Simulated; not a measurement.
# 1T-HfS2 bilayer (AA) in a perpendicular field

Wanted: the out-of-plane response of the 1T-HfS2 bilayer (AA). A positive field points along +c.

Method: plane-wave DFT, RPBE-D3(BJ), built-in PAW.

## Step 1: Set-up

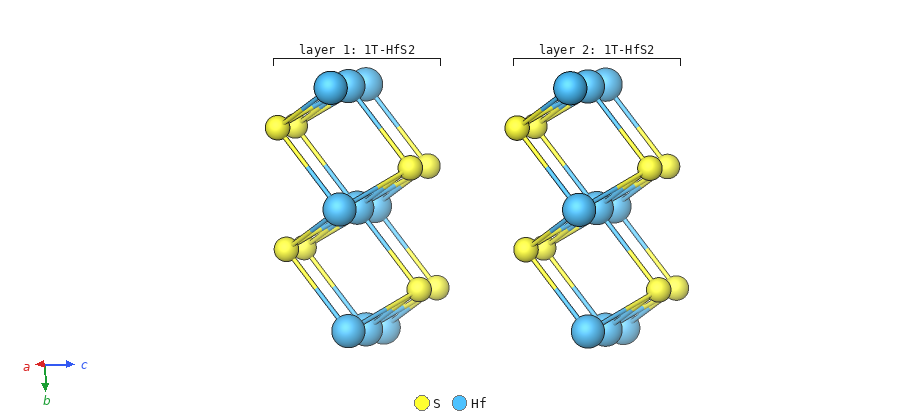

Start, viewed from the side, with the c axis across the page; sulfur yellow, hafnium blue. 2×2×1 cells are drawn. Some periodic images of atoms are drawn too.

The cell holds 6 atoms: 4 S and 2 Hf. Cell: a = 3.640 Å, b = 3.640 Å, c = 27.424 Å, α = 90.0°, β = 90.0°, γ = 120.0°. Regions: layer 1: 1T-HfS2, 3 atoms (2 S and 1 Hf); layer 2: 1T-HfS2, 3 atoms (2 S and 1 Hf). Vacuum lies along c.

## Step 2: Relaxing the slab

The starting cell is a guess, so the in-plane lattice and the atoms are relaxed first, with the slab cut off from its images along the normal. The program lengthens the vector along the normal by itself, so c and the volume that it reports differ from the typed ones.

File input.yaml:

```yaml
crystal:
  lattice:
    - [3.64, 0.0, 0.0]
    - [-1.82, 3.1523324698, 0.0]
    - [0.0, 0.0, 27.4243183815]
  atoms:
    - { symbol: S, position: [0.6666666667, 0.3333333333, 0.3281758866] }
    - { symbol: Hf, position: [0.0, 0.0, 0.3867399528] }
    - { symbol: S, position: [0.3333333333, 0.6666666667, 0.4453040189] }
    - { symbol: S, position: [0.6666666667, 0.3333333333, 0.5546959811] }
    - { symbol: Hf, position: [0.0, 0.0, 0.6132600472] }
    - { symbol: S, position: [0.3333333333, 0.6666666667, 0.6718241134] }
  periodic: [true, true, false]
kpoints:
  mp_grid: { grid: [12, 12, 1] }
hamiltonian:
  xc: rpbe
  dispersion: d3bj
scf:
  occupations: { method: fermi_dirac, width: 0.05 }
  convergence: { dr2_threshold: 1.0e-09 }
relax:
  f_tol: 0.004
  max_steps: 90
  cell: {}
output:
  write_potential: true
  write_density: true
  volumetric_format: npy
```

Run with:

```bash
$ dft run input.yaml --threads 4 --pin off --max-ram 6144MiB --backend cpu --events-out ev --progress --plain --runs-dir out
```

Numbers of over 12 decimals in the logs are rounded to 6 here.

What it wrote:

```text
Warning: crystal.periodic: the lattice vector that does not repeat stood 0.000° off the slab's normal, 27.424 Å along it as the deck builds it. The run solves the slab on a vector along the normal, 42.649 Å long, with every atom where it was (on the deck's vector they left 18.00 Å outside them, and the widest stretch free of ions among them is 3.00 Å). A fractional position that the run reports is one of the run's ce [...]
Warning: relax.cell: scf.convergence.dr2_threshold = 1e-9 eV is looser than the 1.59022901952e-10 eV advised for a relaxation that steers and ends on the stress (1e-10 eV for each atom of the cell: 6, times the square of relax.cell.stress_2d_tol = 0.05 N/m over 19.4 Å (the atoms' height at the walk's start and 5 Å past either face), 2.574e-2 GPa, over a crystal's default 0.05). What an SCF threshold leaves in a stress goes as its square root, and in the free energy as the threshold itself, and one threshold admits the most on a small cell: [figures from the program's tests cut] Set scf.convergence.dr2_threshold to 1.59022901952e-10 eV or tighter. [rest of the remark cut]
crystal.periodic: the lattice vector that does not repeat stood 0.000° off the slab's normal, 27.424 Å along it as the deck builds it. The run solves the slab on a vector along the normal, 42.649 Å long, with every atom where it was (on the deck's vector they left 18.00 Å outside them, and the widest stretch free of ions among them is 3.00 Å). A fractional position that the run reports is one of the run's cell, which [...]
Engine: dft, aarch64-unknown-linux-gnu
Pseudopotentials: kind: paw
Pseudopotential: S, paw, valence charge 6, recommended cutoff 420 eV (normal), S.paw
Pseudopotential: Hf, paw, valence charge 26, recommended cutoff 420 eV (normal), Hf.paw
Functional definition: RPBE
  parameter kappa = 0.804
  parameter beta = 0.066725
  exchange = rpbe_x(kappa = kappa, mu = beta*pi^2/3)
  correlation = pbe_c(beta = beta)
Crystal: 6 atoms, lattice volume = 489.371 Å³
Basis set: ecut = 420 eV, 9419 PW (Γ), exchange–correlation on 50×50×576 points (8 copies of the dense FFT grid, shifted against one another)
Bands: 46, of which v1, the nominal top of the filled ones, is band 38 counted from 1 (37 counted from 0)
Symmetry: 12 space group operations
Space group: P-3m1 (ITA 164), of the structure as read, at distance tolerance 7.9e-5 Å
k-points: 19 of 144
Non-local potential: S, projectors of the file, l = 0: 2, l = 1: 2, l = 2: 2
Non-local potential: Hf, projectors of the file, l = 0: 3, l = 1: 2, l = 2: 2, l = 3: 3
PAW form: soft (Blöchl's): semilocal exchange-correlation on the pseudo side does not see the compensation charge
PAW frozen core: S, regenerated for the run's functional, and the local potential with it (the file was generated under x = pbe(κ = 0.804, μ = 0.219515), c = pbe(β = 0.066725))
PAW frozen core: Hf, regenerated for the run's functional, and the local potential with it (the file was generated under x = pbe(κ = 0.804, μ = 0.219515), c = pbe(β = 0.066725))
PAW one-centre angular grid: S, 110 points (default); XC on 64 Gauss nodes
PAW one-centre angular grid: Hf, 590 points (default); XC on 64 Gauss nodes
Initial density: superposition of atomic densities (neutral atoms: chi_scale 0, normalization atom), corrected by the library's trained network
Initial wavefunctions: pseudopotential atomic-orbital guess
Functional: x = rpbe, c = pbe(β = 0.066725)
SCF iter   1: F=—  HF=-35107.422932 eV  |F-HF|=—  |Δ(HF+E_count)|=         —  Δρ=1.47e-3  dr2=1.93e-2  ethr=1.77e-3  ⟨swp⟩=10.4  Hψ=4801  notcnv=0  defer=3
preconditioner: auto → Resta (q_TF=auto, 2.000 Å⁻¹)  ε∞=2.3  [insulator: Δε(μ)=0.852 eV  Ē_g=11.590 eV  σ=0.050 eV  W_gap=1.00  n_scr=44 (ndim 8)  ℏωp=13.0 eV  f_vac=0.702  D(μ)=0.00/eV (n_scr^D=0)  ε∞_Penn≈2.3  vacuum switching on, ρ_ref=9.7e-3 e/Å³]
SCF iter   2: F=—  HF=-35107.425380 eV  |F-HF|=—  |Δ(HF+E_count)|=   2.45e-3  Δρ=9.68e-4  dr2=1.28e-2  ethr=2.53e-5  ⟨swp⟩=3.3  Hψ=2290  notcnv=0  defer=44
SCF iter   3: F=—  HF=-35107.425015 eV  |F-HF|=—  |Δ(HF+E_count)|=   3.65e-4  Δρ=6.03e-4  dr2=3.41e-3  ethr=1.68e-5  ⟨swp⟩=2.4  Hψ=1133  notcnv=0  defer=44
SCF iter   4: F=—  HF=-35107.425560 eV  |F-HF|=—  |Δ(HF+E_count)|=   5.45e-4  Δρ=3.15e-4  dr2=7.13e-4  ethr=4.49e-6  ⟨swp⟩=3.0  Hψ=1234  notcnv=0  defer=44
SCF iter   5: F=—  HF=-35107.425793 eV  |F-HF|=—  |Δ(HF+E_count)|=   2.33e-4  Δρ=7.26e-5  dr2=2.10e-5  ethr=9.38e-7  ⟨swp⟩=2.8  Hψ=1420  notcnv=0  defer=44
SCF iter   6: F=—  HF=-35107.425791 eV  |F-HF|=—  |Δ(HF+E_count)|=   2.04e-6  Δρ=3.22e-5  dr2=3.99e-6  ethr=2.77e-8  ⟨swp⟩=3.1  Hψ=2028  notcnv=0  defer=44
SCF iter   7: F=—  HF=-35107.425960 eV  |F-HF|=—  |Δ(HF+E_count)|=   1.69e-4  Δρ=8.57e-6  dr2=3.97e-7  ethr=5.25e-9  ⟨swp⟩=2.9  Hψ=1719  notcnv=0  defer=44
SCF iter   8: F=—  HF=-35107.425961 eV  |F-HF|=—  |Δ(HF+E_count)|=   6.69e-7  Δρ=2.46e-6  dr2=2.58e-8  ethr=5.22e-10  ⟨swp⟩=2.8  Hψ=1937  notcnv=0  defer=44
SCF iter   9: F=—  HF=-35107.425961 eV  |F-HF|=—  |Δ(HF+E_count)|=   7.28e-8  Δρ=1.08e-6  dr2=6.34e-9  ethr=3.39e-11  ⟨swp⟩=3.2  Hψ=2021  notcnv=0  defer=44
SCF iter  10: F=-35107.425961 eV  HF=-35107.425961 eV  |F-HF|=2.04e-10  |Δ(HF+E_count)|=   2.16e-8  Δρ=2.73e-7  dr2=4.03e-10  ethr=1.32e-12  ⟨swp⟩=9.8  Hψ=7716  notcnv=0
SCF 1 converged in 10 iterations: F = -35107.425961 eV  dr2 = 4.03e-10
  greatest PAW one-centre occupation: 0.999 electrons in one spin orbital (limit 2), on the Hf atom at site 4 (counted from 0), in its partial waves of l = 0
relax step   1: F+E_penalty+E_count = -35107.42596093 eV  Δ(F+E_penalty+E_count) = +0.000e0 eV  max|allowed force component| = 2.243e0 eV/Å  Δτ_max = 0.0000 Å  P = -18.939 N/m  Ω = 489.371 Å³  fix = [c, alpha, beta]  reactions: c -0.000 N/m  (10 SCF iters, accepted)
Crystal: 6 atoms, lattice volume = 470.718 Å³
Basis set: ecut = 420 eV, 9077 PW (Γ), exchange–correlation on 50×50×576 points (8 copies of the dense FFT grid, shifted against one another)
Initial density: handed on by an earlier stage of this run
Initial wavefunctions: those handed on with the density
iter 1 solved again at ethr=1.15e-3 eV; its pass at ethr=3.10e-3 eV (dr2=8.76e-1 eV) is discarded
SCF iter   1: F=—  HF=-35108.728297 eV  |F-HF|=—  |Δ(HF+E_count)|=         —  Δρ=6.80e-3  dr2=8.98e-1  ethr=1.15e-3  ⟨swp⟩=2.2  Hψ=5826  notcnv=0
preconditioner: auto → Resta (q_TF=auto, 2.013 Å⁻¹)  ε∞=2.2  [insulator: Δε(μ)=1.071 eV  Ē_g=11.872 eV  σ=0.050 eV  W_gap=1.00  n_scr=26 (ndim 8)  ℏωp=13.3 eV  f_vac=0.712  D(μ)=0.00/eV (n_scr^D=0)  ε∞_Penn≈2.2  vacuum switching on, ρ_ref=1.0e-2 e/Å³]
[...]
SCF 3 converged in 10 iterations: F = -35108.576051 eV  dr2 = 8.10e-10
relax step   3: F+E_penalty+E_count = -35108.57605107 eV  Δ(F+E_penalty+E_count) = -4.768e-2 eV  max|allowed force component| = 3.791e-1 eV/Å  Δτ_max = 0.0649 Å  P = -5.134 N/m  Ω = 468.456 Å³  energy of the carried Pulay correction = +8.798e-4 eV  fix = [c, alpha, beta]  reactions: c -0.000 N/m  (10 SCF iters, accepted)
[...]
relax step   4: F+E_penalty+E_count = -35108.81264631 eV  Δ(F+E_penalty+E_count) = -2.366e-1 eV  max|allowed force component| = 1.765e-1 eV/Å  Δτ_max = 0.1901 Å  P = -1.230 N/m  Ω = 442.663 Å³  energy of the carried Pulay correction = +2.019e-3 eV  fix = [c, alpha, beta]  reactions: c -0.000 N/m  (11 SCF iters, accepted)
[...]
relax step   5: F+E_penalty+E_count = -35108.90320074 eV  Δ(F+E_penalty+E_count) = -9.055e-2 eV  max|allowed force component| = 1.377e-1 eV/Å  Δτ_max = 0.1950 Å  P = -0.411 N/m  Ω = 434.345 Å³  energy of the carried Pulay correction = +2.400e-3 eV  fix = [c, alpha, beta]  reactions: c -0.000 N/m  (13 SCF iters, accepted)
[...]
relax step   6: F+E_penalty+E_count = -35108.84918042 eV  Δ(F+E_penalty+E_count) = +5.402e-2 eV  max|allowed force component| = 4.934e-1 eV/Å  Δτ_max = 0.1950 Å  P = +0.420 N/m  Ω = 431.884 Å³  energy of the carried Pulay correction = +2.514e-3 eV  fix = [c, alpha, beta]  (11 SCF iters, rejected (line search))
[...]
relax step   7: F+E_penalty+E_count = -35108.91579664 eV  Δ(F+E_penalty+E_count) = -1.260e-2 eV  max|allowed force component| = 2.520e-2 eV/Å  Δτ_max = 0.0705 Å  P = -0.106 N/m  Ω = 434.879 Å³  energy of the carried Pulay correction = +2.376e-3 eV  fix = [c, alpha, beta]  reactions: c -0.000 N/m  (11 SCF iters, accepted)
[...]
relax step   8: F+E_penalty+E_count = -35108.91601058 eV  Δ(F+E_penalty+E_count) = -2.139e-4 eV  max|allowed force component| = 2.133e-3 eV/Å  Δτ_max = 0.0105 Å  P = -0.002 N/m  Ω = 434.999 Å³  energy of the carried Pulay correction = +2.370e-3 eV  fix = [c, alpha, beta]  reactions: c -0.000 N/m  (9 SCF iters, accepted)
Basis set: ecut = 420 eV, 8495 PW (Γ), exchange–correlation on 48×48×576 points (8 copies of the dense FFT grid, shifted against one another)
Initial wavefunctions: pseudopotential atomic-orbital guess (no wavefunctions were taken with the density)
iter 1 solved again at ethr=3.68e-7 eV; its pass at ethr=3.10e-3 eV (dr2=2.80e-4 eV) is discarded
SCF iter   1: F=—  HF=-35108.913906 eV  |F-HF|=—  |Δ(HF+E_count)|=         —  Δρ=4.95e-5  dr2=1.36e-6  ethr=3.68e-7  ⟨swp⟩=5.9  Hψ=9895  notcnv=0
preconditioner: auto → Resta (q_TF=auto, 2.040 Å⁻¹)  ε∞=2.3  [insulator: Δε(μ)=0.501 eV  Ē_g=11.943 eV  σ=0.050 eV  W_gap=0.99  n_scr=26 (ndim 8)  ℏωp=13.8 eV  f_vac=0.726  D(μ)=0.01/eV (n_scr^D=0)  ε∞_Penn≈2.3  vacuum switching on, ρ_ref=1.0e-2 e/Å³]
SCF iter   2: F=—  HF=-35108.913643 eV  |F-HF|=—  |Δ(HF+E_count)|=   2.62e-4  Δρ=4.00e-5  dr2=3.74e-6  ethr=1.79e-9  ⟨swp⟩=4.2  Hψ=2804  notcnv=0
SCF iter   3: F=—  HF=-35108.913643 eV  |F-HF|=—  |Δ(HF+E_count)|=   1.86e-7  Δρ=1.81e-5  dr2=5.23e-7  ethr=1.79e-9  ⟨swp⟩=2.7  Hψ=1700  notcnv=0
SCF iter   4: F=—  HF=-35108.913644 eV  |F-HF|=—  |Δ(HF+E_count)|=   4.00e-7  Δρ=8.02e-6  dr2=2.05e-7  ethr=6.88e-10  ⟨swp⟩=3.5  Hψ=2005  notcnv=0
SCF iter   5: F=—  HF=-35108.913644 eV  |F-HF|=—  |Δ(HF+E_count)|=   6.02e-8  Δρ=2.29e-6  dr2=8.28e-9  ethr=2.70e-10  ⟨swp⟩=3.3  Hψ=1874  notcnv=0
SCF iter   6: F=—  HF=-35108.913644 eV  |F-HF|=—  |Δ(HF+E_count)|=   1.25e-8  Δρ=8.00e-7  dr2=1.47e-8  ethr=1.09e-11  ⟨swp⟩=3.5  Hψ=2031  notcnv=0
SCF iter   7: F=-35108.913644 eV  HF=-35108.913644 eV  |F-HF|=4.44e-10  |Δ(HF+E_count)|=  9.39e-10  Δρ=2.25e-7  dr2=9.10e-11  ethr=1.32e-12  ⟨swp⟩=14.2  Hψ=8145  notcnv=0
SCF 9 converged in 7 iterations: F = -35108.913644 eV  dr2 = 9.10e-11
relax step   9: F+E_penalty+E_count = -35108.91364357 eV  Δ(F+E_penalty+E_count) = +2.367e-3 eV  max|allowed force component| = 2.613e-3 eV/Å  Δτ_max = 0.0000 Å  P = -0.004 N/m  Ω = 434.999 Å³  fix = [c, alpha, beta]  reactions: c -0.000 N/m  stress off target by 3.71e-3 N/m on what of the cell is left free  SCF on the basis re-selected at this cell (its energy is not comparable with the rows above)  (7 SCF iters)
basis re-selected at this cell: Δ(F+E_penalty+E_count) = +2.367e-3 eV, ΔP = -0.002 N/m vs the last step (what re-selecting the basis moved, of the pressure what is left beyond the Pulay correction that the steps carried, after the strain that the cell walked since its last selection, with what the two solves' SCF thresholds leave and, on support functions, any second-order correction that the steps lacked; it is no measure of the basis error at this ecutwfc). The dense FFT grid was sized anew with the basis: this SCF ran on 24×24×288 points, the steps before it on 25×25×288, so part of this shift can come from that change (see relax.cell in the input reference). [rest of the remark cut]
SCF converged after 7 iterations
Free energy (F): -35108.913644 eV
Harris-Foulkes:  -35108.913644 eV  (|F-HF|=4.44e-10)
Internal energy: -35108.913455 eV  (E = F + TS)
E sigma→0 (E₀):  -35108.913550 eV
Entropy (-TS):   -0.000188 eV (-0.031 meV/atom)
Fermi energy:    -5.579234 eV
--- Per-component energies (eV) ---
  E_band       = -1554.922538
  E_kinetic    = 1284.191460
  E_local      = -393031.598714  (includes V_loc(G=0)·N_el)
  E_nonlocal   = -2376.885524
  E_hartree    = 195314.874742
  E_xc         = -995.469869
  E_vxc        = -888.644920  (∫ρ·V_xc dr)
  E_paw        = -16294.543370  (= ΣΔE_a)
  E_vpaw       = 2828.266174  (= ΣTr[D̂ρ^β])
  E_aug_tail   = 0.000004  (compensation charges beyond the density's cutoff)
  E_ewald      = 181001.946616
  E_disp       = -10.910575  (pairwise vdW)
  E_core_change = -0.518227  (= ΣΔE_core)
  E_smearing   = -0.000188  (= −TS)
  E_closure    = -0.000000  (closes the sum)
  Σ components = -35108.913644   (vs F -35108.913644, Δ=0.00e0)
--- Forces (eV/Å), atoms counted from 1 ---
  atom   1  S      0.00000000     0.00000000    -0.00261265
  atom   2  Hf     0.00000000    -0.00000000    -0.00141860
  atom   3  S      0.00000000    -0.00000000     0.00233567
  atom   4  S      0.00000000     0.00000000    -0.00233567
  atom   5  Hf     0.00000000     0.00000000     0.00141860
  atom   6  S      0.00000000    -0.00000000     0.00261265
  max |Σ_I F_I| component: 1.85e-17 eV/Å
--- 2D stress c σ (N/m, compression-positive) ---
       -0.003715       0.000000       0.000000
        0.000000      -0.003715       0.000000
        0.000000       0.000000       0.000000
  P = ½ c Tr σ = -0.0037 N/m
--- Band table (eV; the first three rows and the last of 19) ---
  k-point 0: bands = [... 34 lower, -6.0594, -6.0594, -5.8087, -5.8087, -3.9064, -3.9064, -3.8313, -3.8313, ... 4 higher]
  k-point 1: bands = [... 34 lower, -6.4026, -6.3171, -6.2395, -6.0341, -3.9353, -3.8717, -3.6108, -3.5347, ... 4 higher]
  k-point 2: bands = [... 34 lower, -7.0917, -6.7616, -6.4522, -6.3276, -4.2305, -4.1767, -3.0129, -2.9988, ... 4 higher]
  k-point 18: bands = [... 34 lower, -8.3765, -8.1099, -8.1099, -7.8483, -2.8043, -2.6502, -2.6268, -2.6268, ... 4 higher]
  the weakly bound empty levels are not read free of the cell's end (no_gap_told)
--- Relaxed structure (8 steps of the walk, 7 accepted, 1 SCFs on fresh bases) ---
  F+E_penalty+E_count = -35108.91364357 eV   max|allowed force component| = 2.613e-3 eV/Å   (the final SCF, on the basis selected at the relaxed cell)
  cell:  # Å, volume = 434.9988 Å³
    - [3.431833, 0.0, 0.0]
    - [-1.715916, 2.972054, 0.0]
    - [0.0, 0.0, 42.648637]
  atoms:
    - { symbol: S, position: [0.666667, 0.333333, 0.223691] }
    - { symbol: Hf, position: [0, 0, 0.258941] }
    - { symbol: S, position: [0.333333, 0.666667, 0.294037] }
    - { symbol: S, position: [0.666667, 0.333333, 0.348993] }
    - { symbol: Hf, position: [0, 0, 0.384088] }
    - { symbol: S, position: [0.333333, 0.666667, 0.419338] }
```

The job ended after 3 min (4 threads of Arm Neoverse N1, shared host; peak memory 1.1 GiB; 12 min of CPU time).

Relaxation path:

| step | energy less that of the first step (eV) | largest force component (eV/Å) | volume (Å³) |
| --- | --- | --- | --- |
| 1 | 0.0000 | 2.2430 | 489.37 |
| 2 | -1.1024 | 0.3850 | 470.72 |
| 3 | -1.1501 | 0.3791 | 468.46 |
| 4 | -1.3867 | 0.1765 | 442.66 |
| 5 | -1.4772 | 0.1377 | 434.34 |
| 6 | -1.4232 | 0.4934 | 431.88 |
| 7 | -1.4898 | 0.0252 | 434.88 |
| 8 | -1.4901 | 0.0021 | 435.00 |
| 9* | -1.4877 | 0.0026 | 435.00 |

Relaxation steps marked * repeat the geometry before them on a plane-wave basis chosen anew for their cell, so energy and pressure can jump there. Relaxation step 6 was tried and not accepted.

The run keeps the 12 symmetry operations that it works with, so distortions that break them were not tested.

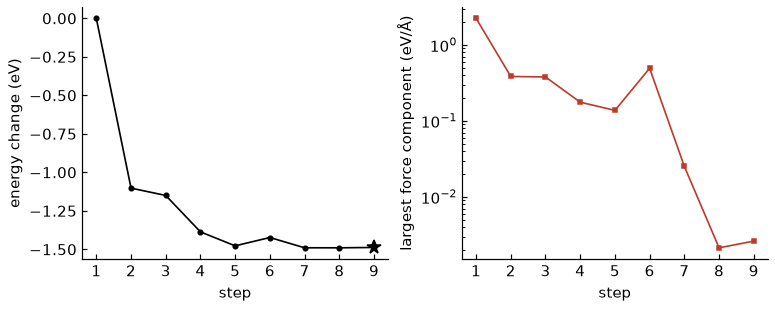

Energy and largest force along the relaxation. Stars mark steps on a basis chosen anew.

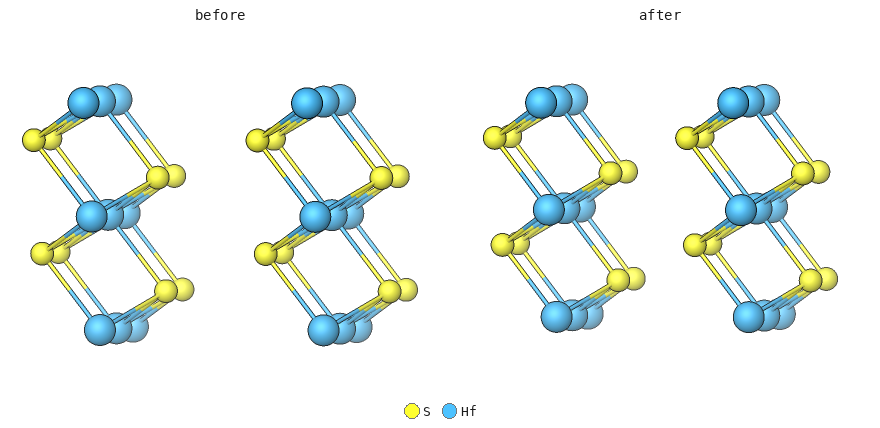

Before and after, at one scale.

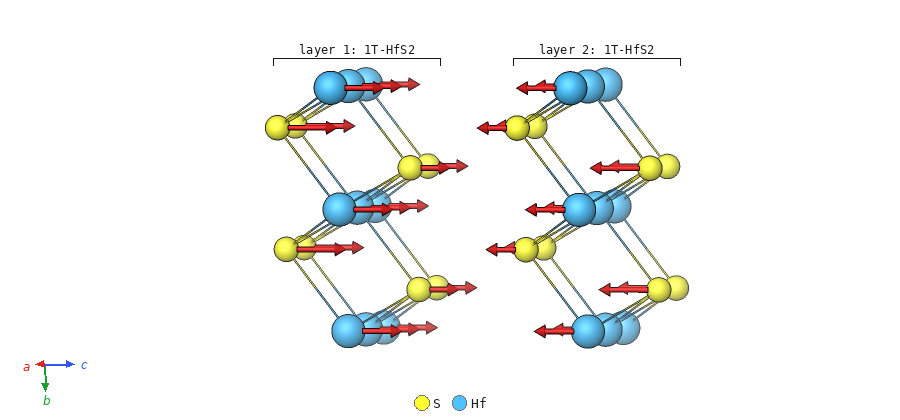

Displacements in the relaxation, exaggerated, measured against the changing cell; the longest in the cell stands for 0.54 Å. 2×2×1 cells are drawn. Some periodic images of atoms are drawn too.

| cell as run | before | after | change |
| --- | --- | --- | --- |
| a (Å) | 3.640 | 3.432 | -5.7 % |
| b (Å) | 3.640 | 3.432 | -5.7 % |

The atoms that moved most (Å, along periodic axes as changes of fractional coordinates times the final cell, across vacuum about the mean position):

| atom | dx | dy | dz | length |
| --- | --- | --- | --- | --- |
| S6 | 0.000 | 0.000 | -0.540 | 0.540 |
| S1 | 0.000 | 0.000 | 0.540 | 0.540 |
| Hf2 | 0.000 | 0.000 | 0.437 | 0.437 |
| Hf5 | 0.000 | 0.000 | -0.437 | 0.437 |
| S4 | 0.000 | 0.000 | -0.328 | 0.328 |
| S3 | 0.000 | 0.000 | 0.328 | 0.328 |

The relaxed structure:

```cif
data_structure
_symmetry_space_group_name_H-M 'P 1'
_symmetry_Int_Tables_number 1
_cell_length_a 3.4318
_cell_length_b 3.4318
_cell_length_c 42.6486
_cell_angle_alpha 90.000
_cell_angle_beta 90.000
_cell_angle_gamma 120.000
_cell_volume 435.00
loop_
_atom_site_label
_atom_site_type_symbol
_atom_site_fract_x
_atom_site_fract_y
_atom_site_fract_z
_atom_site_occupancy
S1 S 0.66667 0.33333 0.22369 1
Hf2 Hf 0.00000 0.00000 0.25894 1
S3 S 0.33333 0.66667 0.29404 1
S4 S 0.66667 0.33333 0.34899 1
Hf5 Hf 0.00000 0.00000 0.38409 1
S6 S 0.33333 0.66667 0.41934 1
```

Numbers from this step:

- energy at zero smearing: -35108.9135 eV

The lattice constant a goes from 3.640 to 3.432 Å.

(Part 1 of 3 ends here.)

[Logs are printed without paths, hosts, clocks, repeated set-up lines and the standing remarks that a program may print on its own settings, such as how far it seeks lower states.]

[Hosts, paths, dates, database ids (printed as entryN), source tags and the programs' standing remarks are cut or masked in the printed files.]

[Maps of the electrostatic potential energy from the program leave out the sawtooth potential of an applied field or a dipole correction, so their vacuum need not be flat; planar profiles and work functions include it.]
